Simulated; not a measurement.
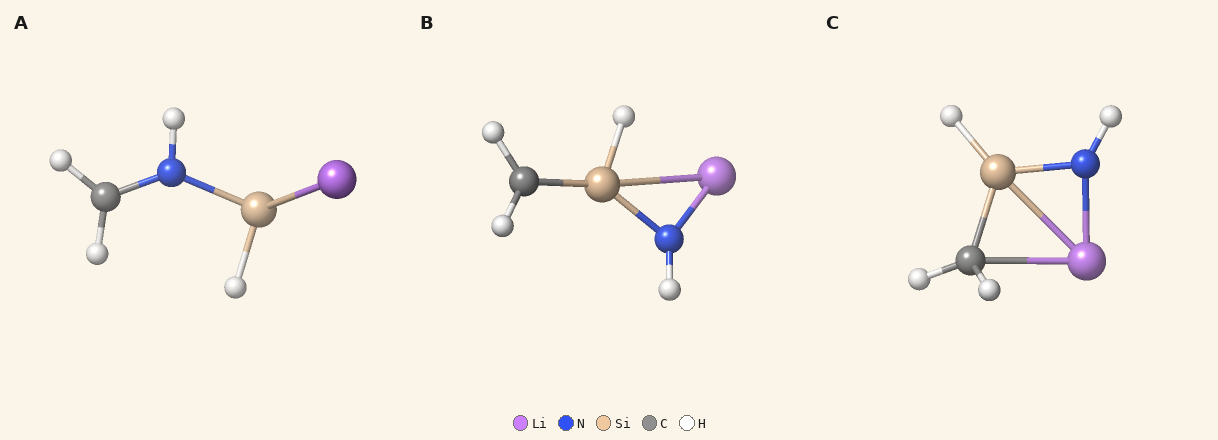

3 stationary structures of one formula. Geometries: PBE0-D4/def2-TZVP. Electronic energies: r2SCAN-D4/def2-TZVPP, without zero-point energy. No frequency run is at hand to confirm each as a minimum. Each is one conformer, not always the lowest.

Rank them by energy, lowest first.

C is lowest (C1); B lies 0.324 eV above it (Cs), A lies 2.210 eV above it (C1).

Timing: 3 timed runs behind this (r2SCAN-D4/def2-TZVPP) took 2.6 to 6 s of wall time each, on 2 threads of Arm Neoverse V1 or Intel Xeon Platinum 8488C. Shared hosts; development build.
